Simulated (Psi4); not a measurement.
**CH3I (methyl iodide): TPSS/def2-SVP (core potential, sweep point 8)**

What is the vertical ionisation energy of CH3I (methyl iodide) at TPSS/def2-SVP (core potential, sweep point 8)? 

The calculation is run with Psi4 1.11.

4 further runs of the same task are left out: 4 set aside as unsound or not needed.

## Step 1: The system as given

The species is CH3I (5 atoms), meant as a singlet with charge 0. As SMILES, `CI`. The coordinates come from a PBE0-D4/def2-TZVP relaxation.

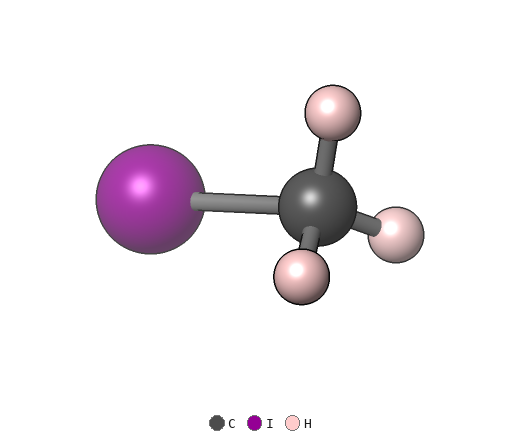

The structure, seen from a chosen angle (carbon dark grey, iodine purple, hydrogen pink).

## Step 2: The energy at TPSS/def2-SVP (core potential, sweep point 8)

input.in

```
memory 1600 mb

molecule {
  0 1
  C     -0.044100    -0.162730     0.153180
  I      0.368060     1.358130    -1.278460
  H      0.760650    -0.889590     0.103440
  H     -0.088230     0.307420     1.130650
  H     -0.996380    -0.613220    -0.108810
  units angstrom
  symmetry c1
}

set {
  basis def2-SVP
  puream true
  scf_type pk
  dft_radial_points 250
  dft_spherical_points 1202
}

energy("tpss")
print_variables()
```

On the command line:

```bash
$ psi4 input.in input.out -n 1
```

input.out:

```text
[...]
    !!!  WARNING: ECP capability is in beta. Please check occupations closely.  !!!
[...]
  Running in c1 symmetry.
[...]
  Nuclear repulsion =   61.822912910671484
[...]
  Multiplicity = 1
[...]
  Nalpha       = 17
  Nbeta        = 17
[...]
    Number of basis functions: 55
[...]
   @RKS iter   1:  -337.21664341068811   -2.69766e+00   1.22935e-02 DIIS/ADIIS
[...]
   @RKS iter   8:  -337.47629098535924   -4.46909e-09   2.76546e-07 DIIS
[...]
    Orbital Energies [Eh]
    ---------------------
    Doubly Occupied:
       1A    -10.048612     2A     -6.637401     3A     -4.698606
       4A     -4.682032     5A     -4.682032     6A     -1.813154
       7A     -1.808323     8A     -1.808323     9A     -1.794640
      10A     -1.794640    11A     -0.699627    12A     -0.590998
      13A     -0.402623    14A     -0.402620    15A     -0.330951
      16A     -0.225601    17A     -0.225601
[...]
  @RKS Final Energy:  -337.47629098535924
   => Energetics <=
    Nuclear Repulsion Energy =             61.8229129106714836
    One-Electron Energy =                -693.7967300886498379
    Two-Electron Energy =                 323.1463335567633521
    DFT Exchange-Correlation Energy =     -28.6488073641441794
    Empirical Dispersion Energy =           0.0000000000000000
    VV10 Nonlocal Energy =                  0.0000000000000000
    Total Energy =                       -337.4762909853592419
[...]
 Multipole Moments:
 ------------------------------------------------------------------------------------
     Multipole            Electronic (a.u.)      Nuclear  (a.u.)        Total (a.u.)
 ------------------------------------------------------------------------------------
 L = 1.  Multiply by 2.5417464519 to convert [e a0] to [Debye]
 Dipole X            :          4.3579236           -4.4814188           -0.1234952
 Dipole Y            :         16.0806037          -16.5362928           -0.4556891
 Dipole Z            :        -15.1372871           15.5662439            0.4289569
 Magnitude           :                                                    0.6378931
[...]
```

Wall time 71 s (1 thread of Intel Xeon at 2.70GHz, shared host); peak memory 1.4 GiB.

## Step 3: The doublet cation, same level

job.inp

```
memory 1.6 GB

molecule molecule1 {
  1 2
  C     -0.044100    -0.162730     0.153180
  I      0.368060     1.358130    -1.278460
  H      0.760650    -0.889590     0.103440
  H     -0.088230     0.307420     1.130650
  H     -0.996380    -0.613220    -0.108810
  symmetry c1
}

set globals {
  basis def2-SVP
  reference uks
  puream true
  scf_type pk
  dft_radial_points 250
  dft_spherical_points 1202
  maxiter 100
}

energy("tpss")
print_variables()
```

On the command line:

```bash
$ psi4 -n 1 job.inp job.out
```

job.out:

```text
[...]
    !!!  WARNING: ECP capability is in beta. Please check occupations closely.  !!!
[...]
  Running in c1 symmetry.
[...]
  Nuclear repulsion =   61.822912910671484
[...]
  Multiplicity = 2
[...]
  Nalpha       = 17
  Nbeta        = 16
[...]
    Number of basis functions: 55
[...]
   @UKS iter   1:  -336.94583343231653   -2.42685e+00   1.04735e-02 DIIS/ADIIS
[...]
   @UKS iter  10:  -337.11999693584858   -3.29072e-09   2.43976e-07 DIIS
[...]
   @S^2 Observed:                7.520625273E-01
[...]
    Orbital Energies [Eh]
    ---------------------
    Alpha Occupied:
       1A    -10.280855     2A     -6.956277     3A     -5.016890
       4A     -5.009377     5A     -4.992973     6A     -2.134905
       7A     -2.134138     8A     -2.120684     9A     -2.114634
      10A     -2.111770    11A     -0.975143    12A     -0.854750
      13A     -0.637254    14A     -0.625949    15A     -0.593483
      16A     -0.539690    17A     -0.501087
    Alpha Virtual:
      18A     -0.302114    19A     -0.125009    20A     -0.089664
      21A     -0.084370    22A      0.019459    23A      0.042074
      24A      0.064921    25A      0.095200    26A      0.096754
[...]
  @UKS Final Energy:  -337.11999693584858
   => Energetics <=
    Nuclear Repulsion Energy =             61.8229129106714836
    One-Electron Energy =                -684.0090810869525058
    Two-Electron Energy =                 313.4248473621477160
    DFT Exchange-Correlation Energy =     -28.3586761217152556
    Empirical Dispersion Energy =           0.0000000000000000
    VV10 Nonlocal Energy =                  0.0000000000000000
    Total Energy =                       -337.1199969358485760
[...]
 Multipole Moments:
 ------------------------------------------------------------------------------------
     Multipole            Electronic (a.u.)      Nuclear  (a.u.)        Total (a.u.)
 ------------------------------------------------------------------------------------
 L = 1.  Multiply by 2.5417464519 to convert [e a0] to [Debye]
 Dipole X            :          4.2798738           -4.4814188           -0.2015450
 Dipole Y            :         15.7708803          -16.5362928           -0.7654125
 Dipole Z            :        -14.8705736           15.5662439            0.6956703
 Magnitude           :                                                    1.0537713
[...]
```

Run time: 2.3 min. Hardware: 1 thread of Intel Xeon at 2.70GHz, shared host; peak memory 1.4 GiB.

## Step 4: What came out

At TPSS/def2-SVP (core potential, sweep point 8):

| quantity | value |
| --- | --- |
| singlet CH3I: total energy | -337.47629 Eh |
| singlet CH3I: dipole moment | 1.62 D |
| singlet CH3I: HOMO energy | -6.14 eV |
| singlet CH3I: LUMO energy | -1.36 eV |
| singlet CH3I: HOMO–LUMO gap | 4.77 eV |
| doublet cation: total energy | -337.12000 Eh |
| doublet cation: HOMO energy (highest over α and β) | -13.31 eV |
| doublet cation: LUMO energy (lowest over α and β) | -13.18 eV |
| doublet cation: ⟨S²⟩ | 0.752 |
| vertical ionisation energy (to the doublet cation) | 9.695 eV |

What this shows: Removing an electron at fixed nuclei costs 9.70 eV (224 kcal/mol). The negative HOMO energy of the first species, 6.14 eV, lies 3.56 eV below that difference.
